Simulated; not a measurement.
# Molecular dynamics, with input and output: TaSiH4Cl2F3 (part 1 of 3)

- system: TaSiH4Cl2F3
- method: RKS PBE/def2-SVP

It belongs to a series of runs on one base structure; here: dynamics from the highest image of the converged band. Figures and captions count atoms from 1; the log counts them from 0 in places.

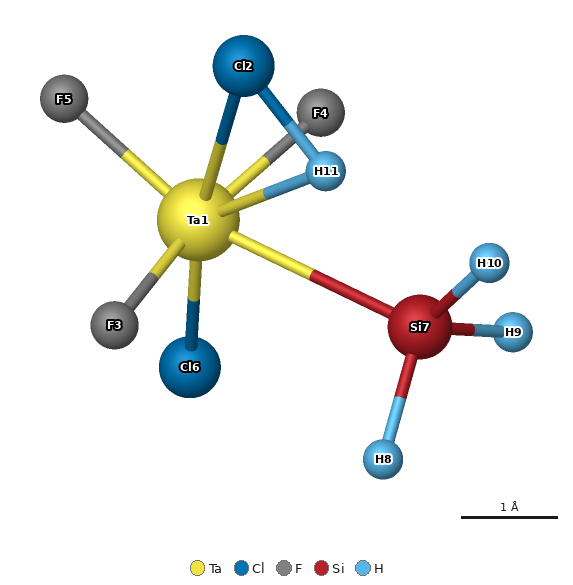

*The structure as given in the input (ball-and-stick view, seen at a tilt; atoms are numbered from 1 in the order of the input). Sticks mark near contacts.*

Bond lengths as drawn: Cl–H 1.43 Å, Cl–Ta 2.29 to 2.73 Å, F–Ta 1.89 Å, H–Si 1.50 to 1.51 Å, H–Ta 2.33 Å and Si–Ta 2.81 Å.

### Input file
```yaml
crystal:
  periodic: [false, false, false]
  atoms:
    - { symbol: Ta, position_ang: [-0.193875, -0.270194, -0.168059] }
    - { symbol: Cl, position_ang: [2.414055, 0.538778, -0.283797] }
    - { symbol: F, position_ang: [0.330515, -1.01754, 1.490634] }
    - { symbol: F, position_ang: [-0.210229, 0.232653, -1.994486] }
    - { symbol: F, position_ang: [-0.271364, 1.500923, 0.479365] }
    - { symbol: Cl, position_ang: [-2.246839, -1.278202, -0.206066] }
    - { symbol: Si, position_ang: [1.146138, -2.519668, -1.198912] }
    - { symbol: H, position_ang: [0.986039, -3.607472, -0.172835] }
    - { symbol: H, position_ang: [0.374226, -2.834269, -2.452319] }
    - { symbol: H, position_ang: [2.608598, -2.473484, -1.583176] }
    - { symbol: H, position_ang: [2.012037, -0.762023, -0.713951] }
basis:
  gaussian: { orbitals: def2-SVP }
hamiltonian:
  xc: pbe
md:
  timestep: 0.5
  n_steps: 200
  ensemble: nve
  temperature: 100.0
  initial_velocities: maxwell_boltzmann
  seed: 5060
```

Run as:
```bash
dft run input.yaml --threads 4 --pin off --max-ram 5120MiB --backend cpu --events-out ev --progress --plain --runs-dir out
```

### Log
```
Engine: dft, aarch64-unknown-linux-gnu
Functional definition: PBE
  parameter kappa = 0.804
  parameter beta = 0.06672455060314922
  exchange = pbe_x(kappa = kappa, mu = beta*pi^2/3)
  correlation = pbe_c(beta = beta)
1566 factors; their error is unknown
mean field evaluation 1: about -42652.8183 eV, gradient 6.0e1 eV
mean field evaluation 2: about -42544.0127 eV, gradient 2.6e2 eV
mean field evaluation 4: about -42658.9078 eV, gradient 1.4e1 eV
mean field evaluation 8: about -42659.4606 eV, gradient 3.4e-1 eV
mean field evaluation 16: about -42659.3537 eV, gradient 8.9e-4 eV
mean field -42659.35374403 eV, -1567.7023345445 hartree, gradient 4.0e-5 eV, S^2 0.000000; 0 other end points of the search recorded, 0 dependent functions left out
the calculation of the forces begins
reference -42659.35380901 eV, -1567.7023369326 hartree; 46, 46 occupied and 102, 102 virtual orbitals, 1566 factors
md step     0: t =     0.00 fs  T =   100.0 K  F+E_penalty+E_count = -42659.35374403 eV  E_kin = 0.116334 eV  conserved = -42659.23741003 eV  (32 SCF iters)
these checks for a lower state are left out or cut short: starts, cluster_reference, orbital_swaps, neighbouring_geometries, increment
1566 factors; their error is unknown
mean field -42659.35336192 eV, -1567.7023205022 hartree, gradient 7.4e-6 eV, S^2 0.000000; 0 other end points of the search recorded, 0 dependent functions left out
the calculation of the forces begins
reference -42659.35342692 eV, -1567.7023228910 hartree; 46, 46 occupied and 102, 102 virtual orbitals, 1566 factors
md step     1: t =     0.50 fs  T =    99.7 K  F+E_penalty+E_count = -42659.35336192 eV  E_kin = 0.115954 eV  conserved = -42659.23740840 eV  (34 SCF iters)
[... from here on the SCF iterations and repeated set-up lines of each step are left out, up to the last step ...]
md step     2: t =     1.00 fs  T =    98.7 K  F+E_penalty+E_count = -42659.35220340 eV  E_kin = 0.114801 eV  conserved = -42659.23740241 eV  (34 SCF iters)
md step     3: t =     1.50 fs  T =    97.1 K  F+E_penalty+E_count = -42659.35036338 eV  E_kin = 0.112971 eV  conserved = -42659.23739278 eV  (34 SCF iters)
md step     4: t =     2.00 fs  T =    95.1 K  F+E_penalty+E_count = -42659.34798695 eV  E_kin = 0.110605 eV  conserved = -42659.23738165 eV  (34 SCF iters)
md step     5: t =     2.50 fs  T =    92.7 K  F+E_penalty+E_count = -42659.34524925 eV  E_kin = 0.107879 eV  conserved = -42659.23737018 eV  (34 SCF iters)
md step     6: t =     3.00 fs  T =    90.2 K  F+E_penalty+E_count = -42659.34233464 eV  E_kin = 0.104975 eV  conserved = -42659.23735918 eV  (34 SCF iters)
md step     7: t =     3.50 fs  T =    87.7 K  F+E_penalty+E_count = -42659.33941590 eV  E_kin = 0.102066 eV  conserved = -42659.23735028 eV  (34 SCF iters)
md step     8: t =     4.00 fs  T =    85.3 K  F+E_penalty+E_count = -42659.33663308 eV  E_kin = 0.099289 eV  conserved = -42659.23734434 eV  (34 SCF iters)
md step     9: t =     4.50 fs  T =    83.2 K  F+E_penalty+E_count = -42659.33407940 eV  E_kin = 0.096737 eV  conserved = -42659.23734222 eV  (34 SCF iters)
md step    10: t =     5.00 fs  T =    81.2 K  F+E_penalty+E_count = -42659.33179180 eV  E_kin = 0.094448 eV  conserved = -42659.23734330 eV  (34 SCF iters)
md step    11: t =     5.50 fs  T =    79.4 K  F+E_penalty+E_count = -42659.32975286 eV  E_kin = 0.092405 eV  conserved = -42659.23734736 eV  (34 SCF iters)
md step    12: t =     6.00 fs  T =    77.8 K  F+E_penalty+E_count = -42659.32789766 eV  E_kin = 0.090544 eV  conserved = -42659.23735350 eV  (34 SCF iters)
md step    13: t =     6.50 fs  T =    76.3 K  F+E_penalty+E_count = -42659.32612960 eV  E_kin = 0.088769 eV  conserved = -42659.23736095 eV  (34 SCF iters)
md step    14: t =     7.00 fs  T =    74.8 K  F+E_penalty+E_count = -42659.32433841 eV  E_kin = 0.086971 eV  conserved = -42659.23736734 eV  (34 SCF iters)
md step    15: t =     7.50 fs  T =    73.1 K  F+E_penalty+E_count = -42659.32242507 eV  E_kin = 0.085053 eV  conserved = -42659.23737179 eV  (34 SCF iters)
md step    16: t =     8.00 fs  T =    71.3 K  F+E_penalty+E_count = -42659.32031999 eV  E_kin = 0.082947 eV  conserved = -42659.23737278 eV  (34 SCF iters)
md step    17: t =     8.50 fs  T =    69.3 K  F+E_penalty+E_count = -42659.31800139 eV  E_kin = 0.080631 eV  conserved = -42659.23737082 eV  (34 SCF iters)
md step    18: t =     9.00 fs  T =    67.2 K  F+E_penalty+E_count = -42659.31550062 eV  E_kin = 0.078135 eV  conserved = -42659.23736546 eV  (34 SCF iters)
md step    19: t =     9.50 fs  T =    64.9 K  F+E_penalty+E_count = -42659.31290330 eV  E_kin = 0.075546 eV  conserved = -42659.23735735 eV  (34 SCF iters)
md step    20: t =    10.00 fs  T =    62.7 K  F+E_penalty+E_count = -42659.31033854 eV  E_kin = 0.072991 eV  conserved = -42659.23734759 eV  (34 SCF iters)
md step    21: t =    10.50 fs  T =    60.7 K  F+E_penalty+E_count = -42659.30796094 eV  E_kin = 0.070623 eV  conserved = -42659.23733769 eV  (34 SCF iters)
md step    22: t =    11.00 fs  T =    59.0 K  F+E_penalty+E_count = -42659.30592725 eV  E_kin = 0.068598 eV  conserved = -42659.23732923 eV  (34 SCF iters)
md step    23: t =    11.50 fs  T =    57.6 K  F+E_penalty+E_count = -42659.30437217 eV  E_kin = 0.067049 eV  conserved = -42659.23732341 eV  (34 SCF iters)
md step    24: t =    12.00 fs  T =    56.8 K  F+E_penalty+E_count = -42659.30338787 eV  E_kin = 0.066067 eV  conserved = -42659.23732098 eV  (34 SCF iters)
md step    25: t =    12.50 fs  T =    56.5 K  F+E_penalty+E_count = -42659.30301099 eV  E_kin = 0.065688 eV  conserved = -42659.23732249 eV  (34 SCF iters)
md step    26: t =    13.00 fs  T =    56.6 K  F+E_penalty+E_count = -42659.30321788 eV  E_kin = 0.065890 eV  conserved = -42659.23732740 eV  (34 SCF iters)
md step    27: t =    13.50 fs  T =    57.2 K  F+E_penalty+E_count = -42659.30393124 eV  E_kin = 0.066596 eV  conserved = -42659.23733481 eV  (34 SCF iters)
md step    28: t =    14.00 fs  T =    58.2 K  F+E_penalty+E_count = -42659.30503390 eV  E_kin = 0.067691 eV  conserved = -42659.23734335 eV  (34 SCF iters)
md step    29: t =    14.50 fs  T =    59.3 K  F+E_penalty+E_count = -42659.30638878 eV  E_kin = 0.069037 eV  conserved = -42659.23735203 eV  (34 SCF iters)
md step    30: t =    15.00 fs  T =    60.6 K  F+E_penalty+E_count = -42659.30785830 eV  E_kin = 0.070499 eV  conserved = -42659.23735956 eV  (34 SCF iters)
md step    31: t =    15.50 fs  T =    61.9 K  F+E_penalty+E_count = -42659.30932312 eV  E_kin = 0.071958 eV  conserved = -42659.23736514 eV  (34 SCF iters)
md step    32: t =    16.00 fs  T =    63.0 K  F+E_penalty+E_count = -42659.31069552 eV  E_kin = 0.073327 eV  conserved = -42659.23736888 eV  (34 SCF iters)
md step    33: t =    16.50 fs  T =    64.1 K  F+E_penalty+E_count = -42659.31192396 eV  E_kin = 0.074554 eV  conserved = -42659.23736973 eV  (34 SCF iters)
md step    34: t =    17.00 fs  T =    65.0 K  F+E_penalty+E_count = -42659.31299639 eV  E_kin = 0.075628 eV  conserved = -42659.23736856 eV  (34 SCF iters)
md step    35: t =    17.50 fs  T =    65.8 K  F+E_penalty+E_count = -42659.31393286 eV  E_kin = 0.076567 eV  conserved = -42659.23736583 eV  (34 SCF iters)
md step    36: t =    18.00 fs  T =    66.5 K  F+E_penalty+E_count = -42659.31477711 eV  E_kin = 0.077415 eV  conserved = -42659.23736184 eV  (34 SCF iters)
md step    37: t =    18.50 fs  T =    67.2 K  F+E_penalty+E_count = -42659.31558755 eV  E_kin = 0.078229 eV  conserved = -42659.23735810 eV  (33 SCF iters)
md step    38: t =    19.00 fs  T =    68.0 K  F+E_penalty+E_count = -42659.31642439 eV  E_kin = 0.079070 eV  conserved = -42659.23735482 eV  (34 SCF iters)
md step    39: t =    19.50 fs  T =    68.8 K  F+E_penalty+E_count = -42659.31734182 eV  E_kin = 0.079989 eV  conserved = -42659.23735235 eV  (34 SCF iters)
md step    40: t =    20.00 fs  T =    69.7 K  F+E_penalty+E_count = -42659.31838050 eV  E_kin = 0.081030 eV  conserved = -42659.23735090 eV  (33 SCF iters)
md step    41: t =    20.50 fs  T =    70.7 K  F+E_penalty+E_count = -42659.31956282 eV  E_kin = 0.082212 eV  conserved = -42659.23735084 eV  (34 SCF iters)
md step    42: t =    21.00 fs  T =    71.8 K  F+E_penalty+E_count = -42659.32088993 eV  E_kin = 0.083537 eV  conserved = -42659.23735261 eV  (34 SCF iters)
md step    43: t =    21.50 fs  T =    73.1 K  F+E_penalty+E_count = -42659.32233964 eV  E_kin = 0.084984 eV  conserved = -42659.23735524 eV  (34 SCF iters)
md step    44: t =    22.00 fs  T =    74.4 K  F+E_penalty+E_count = -42659.32387060 eV  E_kin = 0.086512 eV  conserved = -42659.23735877 eV  (34 SCF iters)
md step    45: t =    22.50 fs  T =    75.7 K  F+E_penalty+E_count = -42659.32542510 eV  E_kin = 0.088062 eV  conserved = -42659.23736289 eV  (33 SCF iters)
md step    46: t =    23.00 fs  T =    77.0 K  F+E_penalty+E_count = -42659.32693610 eV  E_kin = 0.089569 eV  conserved = -42659.23736705 eV  (34 SCF iters)
md step    47: t =    23.50 fs  T =    78.2 K  F+E_penalty+E_count = -42659.32833600 eV  E_kin = 0.090966 eV  conserved = -42659.23737002 eV  (34 SCF iters)
md step    48: t =    24.00 fs  T =    79.3 K  F+E_penalty+E_count = -42659.32956976 eV  E_kin = 0.092197 eV  conserved = -42659.23737244 eV  (34 SCF iters)
md step    49: t =    24.50 fs  T =    80.1 K  F+E_penalty+E_count = -42659.33060115 eV  E_kin = 0.093228 eV  conserved = -42659.23737299 eV  (34 SCF iters)
md step    50: t =    25.00 fs  T =    80.8 K  F+E_penalty+E_count = -42659.33142324 eV  E_kin = 0.094052 eV  conserved = -42659.23737143 eV  (34 SCF iters)
md step    51: t =    25.50 fs  T =    81.4 K  F+E_penalty+E_count = -42659.33206092 eV  E_kin = 0.094693 eV  conserved = -42659.23736820 eV  (34 SCF iters)
md step    52: t =    26.00 fs  T =    81.8 K  F+E_penalty+E_count = -42659.33256739 eV  E_kin = 0.095204 eV  conserved = -42659.23736359 eV  (34 SCF iters)
md step    53: t =    26.50 fs  T =    82.2 K  F+E_penalty+E_count = -42659.33301671 eV  E_kin = 0.095658 eV  conserved = -42659.23735843 eV  (34 SCF iters)
md step    54: t =    27.00 fs  T =    82.6 K  F+E_penalty+E_count = -42659.33349172 eV  E_kin = 0.096138 eV  conserved = -42659.23735361 eV  (34 SCF iters)
md step    55: t =    27.50 fs  T =    83.1 K  F+E_penalty+E_count = -42659.33407112 eV  E_kin = 0.096721 eV  conserved = -42659.23734969 eV  (34 SCF iters)
md step    56: t =    28.00 fs  T =    83.8 K  F+E_penalty+E_count = -42659.33481922 eV  E_kin = 0.097472 eV  conserved = -42659.23734710 eV  (34 SCF iters)
md step    57: t =    28.50 fs  T =    84.6 K  F+E_penalty+E_count = -42659.33577970 eV  E_kin = 0.098434 eV  conserved = -42659.23734579 eV  (34 SCF iters)
md step    58: t =    29.00 fs  T =    85.6 K  F+E_penalty+E_count = -42659.33697527 eV  E_kin = 0.099630 eV  conserved = -42659.23734554 eV  (34 SCF iters)
md step    59: t =    29.50 fs  T =    86.9 K  F+E_penalty+E_count = -42659.33841175 eV  E_kin = 0.101066 eV  conserved = -42659.23734594 eV  (34 SCF iters)
md step    60: t =    30.00 fs  T =    88.3 K  F+E_penalty+E_count = -42659.34008517 eV  E_kin = 0.102739 eV  conserved = -42659.23734642 eV  (33 SCF iters)
md step    61: t =    30.50 fs  T =    90.0 K  F+E_penalty+E_count = -42659.34198934 eV  E_kin = 0.104643 eV  conserved = -42659.23734663 eV  (34 SCF iters)
md step    62: t =    31.00 fs  T =    91.8 K  F+E_penalty+E_count = -42659.34412131 eV  E_kin = 0.106775 eV  conserved = -42659.23734662 eV  (34 SCF iters)
md step    63: t =    31.50 fs  T =    93.8 K  F+E_penalty+E_count = -42659.34648294 eV  E_kin = 0.109136 eV  conserved = -42659.23734692 eV  (34 SCF iters)
md step    64: t =    32.00 fs  T =    96.0 K  F+E_penalty+E_count = -42659.34907692 eV  E_kin = 0.111730 eV  conserved = -42659.23734682 eV  (34 SCF iters)
md step    65: t =    32.50 fs  T =    98.5 K  F+E_penalty+E_count = -42659.35190469 eV  E_kin = 0.114557 eV  conserved = -42659.23734761 eV  (34 SCF iters)
md step    66: t =    33.00 fs  T =   101.1 K  F+E_penalty+E_count = -42659.35495690 eV  E_kin = 0.117608 eV  conserved = -42659.23734921 eV  (34 SCF iters)
md step    67: t =    33.50 fs  T =   103.9 K  F+E_penalty+E_count = -42659.35821069 eV  E_kin = 0.120859 eV  conserved = -42659.23735191 eV  (34 SCF iters)
md step    68: t =    34.00 fs  T =   106.8 K  F+E_penalty+E_count = -42659.36162840 eV  E_kin = 0.124273 eV  conserved = -42659.23735532 eV  (34 SCF iters)
md step    69: t =    34.50 fs  T =   109.9 K  F+E_penalty+E_count = -42659.36516338 eV  E_kin = 0.127805 eV  conserved = -42659.23735876 eV  (34 SCF iters)
md step    70: t =    35.00 fs  T =   113.0 K  F+E_penalty+E_count = -42659.36877080 eV  E_kin = 0.131410 eV  conserved = -42659.23736120 eV  (34 SCF iters)
md step    71: t =    35.50 fs  T =   116.1 K  F+E_penalty+E_count = -42659.37242210 eV  E_kin = 0.135060 eV  conserved = -42659.23736168 eV  (33 SCF iters)
md step    72: t =    36.00 fs  T =   119.3 K  F+E_penalty+E_count = -42659.37611919 eV  E_kin = 0.138759 eV  conserved = -42659.23736048 eV  (33 SCF iters)
md step    73: t =    36.50 fs  T =   122.5 K  F+E_penalty+E_count = -42659.37989850 eV  E_kin = 0.142542 eV  conserved = -42659.23735663 eV  (33 SCF iters)
md step    74: t =    37.00 fs  T =   125.9 K  F+E_penalty+E_count = -42659.38383015 eV  E_kin = 0.146478 eV  conserved = -42659.23735178 eV  (33 SCF iters)
md step    75: t =    37.50 fs  T =   129.5 K  F+E_penalty+E_count = -42659.38799780 eV  E_kin = 0.150650 eV  conserved = -42659.23734758 eV  (33 SCF iters)
md step    76: t =    38.00 fs  T =   133.3 K  F+E_penalty+E_count = -42659.39247165 eV  E_kin = 0.155125 eV  conserved = -42659.23734656 eV  (33 SCF iters)
md step    77: t =    38.50 fs  T =   137.5 K  F+E_penalty+E_count = -42659.39727579 eV  E_kin = 0.159926 eV  conserved = -42659.23735007 eV  (33 SCF iters)
md step    78: t =    39.00 fs  T =   141.8 K  F+E_penalty+E_count = -42659.40236487 eV  E_kin = 0.165007 eV  conserved = -42659.23735813 eV  (34 SCF iters)
md step    79: t =    39.50 fs  T =   146.3 K  F+E_penalty+E_count = -42659.40761888 eV  E_kin = 0.170248 eV  conserved = -42659.23737105 eV  (34 SCF iters)
md step    80: t =    40.00 fs  T =   150.8 K  F+E_penalty+E_count = -42659.41285345 eV  E_kin = 0.175467 eV  conserved = -42659.23738615 eV  (34 SCF iters)
md step    81: t =    40.50 fs  T =   155.1 K  F+E_penalty+E_count = -42659.41785393 eV  E_kin = 0.180453 eV  conserved = -42659.23740096 eV  (34 SCF iters)
md step    82: t =    41.00 fs  T =   159.0 K  F+E_penalty+E_count = -42659.42241411 eV  E_kin = 0.185002 eV  conserved = -42659.23741256 eV  (34 SCF iters)
md step    83: t =    41.50 fs  T =   162.4 K  F+E_penalty+E_count = -42659.42637505 eV  E_kin = 0.188955 eV  conserved = -42659.23742030 eV  (34 SCF iters)
md step    84: t =    42.00 fs  T =   165.2 K  F+E_penalty+E_count = -42659.42964610 eV  E_kin = 0.192223 eV  conserved = -42659.23742328 eV  (33 SCF iters)
md step    85: t =    42.50 fs  T =   167.4 K  F+E_penalty+E_count = -42659.43221321 eV  E_kin = 0.194791 eV  conserved = -42659.23742210 eV  (34 SCF iters)
md step    86: t =    43.00 fs  T =   169.1 K  F+E_penalty+E_count = -42659.43412852 eV  E_kin = 0.196710 eV  conserved = -42659.23741810 eV  (33 SCF iters)
md step    87: t =    43.50 fs  T =   170.3 K  F+E_penalty+E_count = -42659.43548945 eV  E_kin = 0.198077 eV  conserved = -42659.23741284 eV  (33 SCF iters)
md step    88: t =    44.00 fs  T =   171.1 K  F+E_penalty+E_count = -42659.43641343 eV  E_kin = 0.199006 eV  conserved = -42659.23740768 eV  (34 SCF iters)
```

Cost: the PBE/def2-SVP dynamics run behind this (11 atoms in its input) needed 8.9 min on 4 threads of Arm Neoverse V1, with a peak memory of 0.25 GiB. The host was shared with other jobs. The program was a development build.
